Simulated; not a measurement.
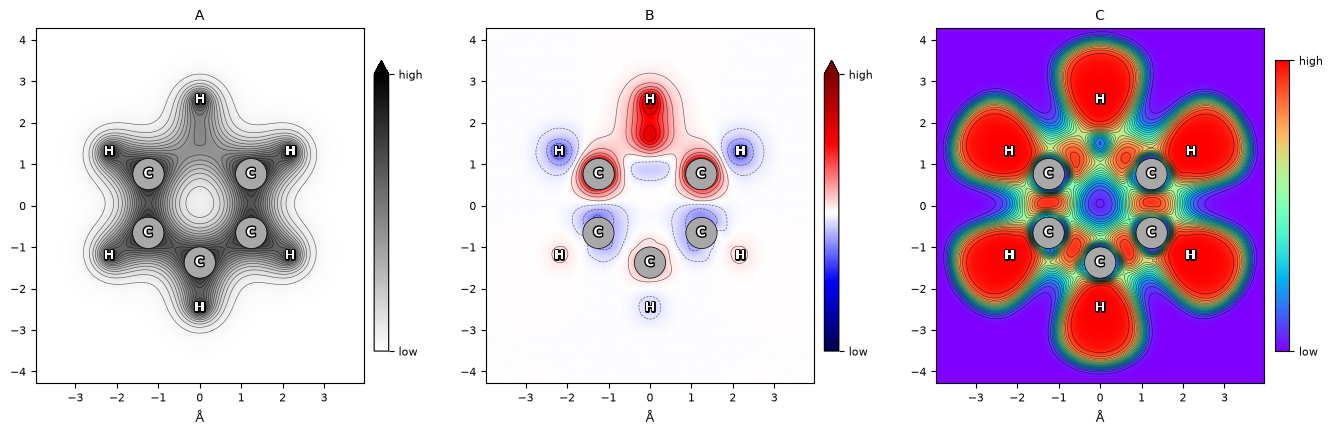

C11H12Ru (RuCp(cyclohexadienyl)) (charge +1, doublet): 3 fields on the plane of atoms C15, C16 and C17, with unlabelled colour scales. Grey discs cover the atomic cores.

Geometry: PBE-D4/def2-SVP; core potentials replace the inner electrons of Ru.

The calculation used UKS PBE0-D4/def2-TZVP.

Q: The panels show electron density, electron localisation function and spin density in some order. Assign them.

A: Panel A: electron density. Panel B: spin density (confined to the atoms that carry the unpaired spin). Panel C: electron localisation function. From the grid: C–C (1.42 Å): ρ at the midpoint is about 2 e/Å³; the ELF peaks at about 0.95 between the atoms: a covalent bond. C–H (1.10 Å): ρ at the midpoint is about 2 e/Å³; the ELF climbs to about 1 towards the hydrogen, as it does in any bond to H: a covalent bond by its length.

The PBE0-D4/def2-TZVP single point behind this (24 atoms in its input) needed 3.4 s on one NVIDIA H100 GPU, with 2 threads of AMD EPYC 7R13. The host and GPU were shared, and the program was a development build.
